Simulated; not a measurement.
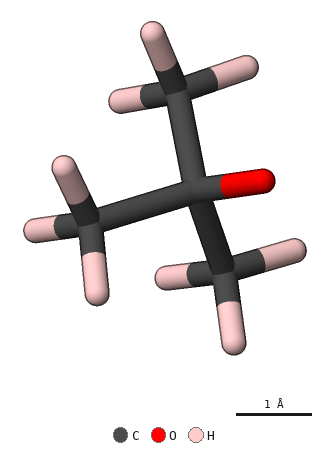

This is the input geometry for a relaxation of C4H9O (charge −1). A stick model, seen from a free direction.

The start comes from GFN2-xTB.

Level of theory: RKS PBE0-D4/def2-TZVPD.

The input:
```yaml
crystal:
  periodic: [false, false, false]
  atoms:
    - {symbol: C, position_ang: [-1.288590, 0.659150, 0.159280]}
    - {symbol: C, position_ang: [0.227260, 0.423570, -0.240650]}
    - {symbol: C, position_ang: [0.947380, -0.002430, 1.105800]}
    - {symbol: C, position_ang: [0.218640, -0.885260, -1.134810]}
    - {symbol: O, position_ang: [0.778840, 1.452090, -0.825340]}
    - {symbol: H, position_ang: [-1.351950, 1.513730, 0.831110]}
    - {symbol: H, position_ang: [-1.862600, 0.888880, -0.737260]}
    - {symbol: H, position_ang: [-1.727530, -0.213230, 0.649070]}
    - {symbol: H, position_ang: [0.934710, 0.837610, 1.798330]}
    - {symbol: H, position_ang: [1.986130, -0.250820, 0.891990]}
    - {symbol: H, position_ang: [0.465400, -0.861740, 1.578260]}
    - {symbol: H, position_ang: [-0.248530, -1.730640, -0.624590]}
    - {symbol: H, position_ang: [1.243620, -1.147710, -1.393160]}
    - {symbol: H, position_ang: [-0.322770, -0.683190, -2.058030]}
basis:
  gaussian: {orbitals: def2-TZVPD}
total_charge: -1
hamiltonian: {xc: pbe0, dispersion: d4}
relax: {f_tol: 0.005, max_steps: 150}
```

Run as
```bash
dft run in.yaml --threads 4 --pin off --events-out ev --progress --plain --max-ram 10444MiB
```

Q: Predict the outcome.

A: The largest moves after the best rigid fit, 0.059 Å, are those of C2, H8, H11 and H12. Largest moves by element: C 0.059 Å, H 0.058 Å, O 0.031 Å. Among the contacts that change: C1–C2 1.585 → 1.556 Å, C2–O5 1.305 → 1.333 Å, C1–H6 1.089 → 1.095 Å. Over 3 accepted moves (4 points after the start) the energy falls by 4.67 kJ/mol. The largest force component goes from 0.97 to 0.0041 eV/Å. The line search rejected the trial step at point 2 of the run, counted from 0.

The structure at the end:

```xyz
14

C    -1.2823    0.6505    0.1606
C     0.2024    0.3770   -0.2146
C     0.9385   -0.0069    1.1011
C     0.2143   -0.8848   -1.1244
O     0.7662    1.4268   -0.8122
H    -1.3205    1.5217    0.8229
H    -1.8334    0.8993   -0.7523
H    -1.7821   -0.1952    0.6575
H     0.9249    0.8570    1.7739
H     1.9839   -0.2307    0.8643
H     0.5002   -0.8709    1.6239
H    -0.2438   -1.7736   -0.6639
H     1.2519   -1.1177   -1.3855
H    -0.3203   -0.6524   -2.0514
```

The end point in the same view:

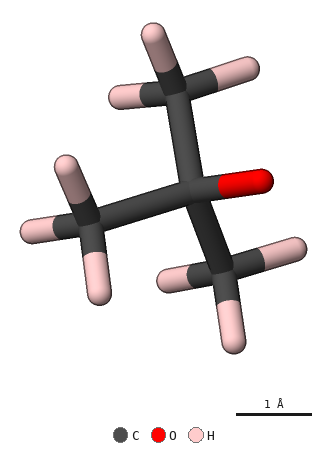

A run of the PBE0-D4/def2-TZVPD relaxation behind this (14 atoms in its input) took 31 s of wall time on 4 threads of Arm Neoverse V1. The host was shared, and the program was a development build.
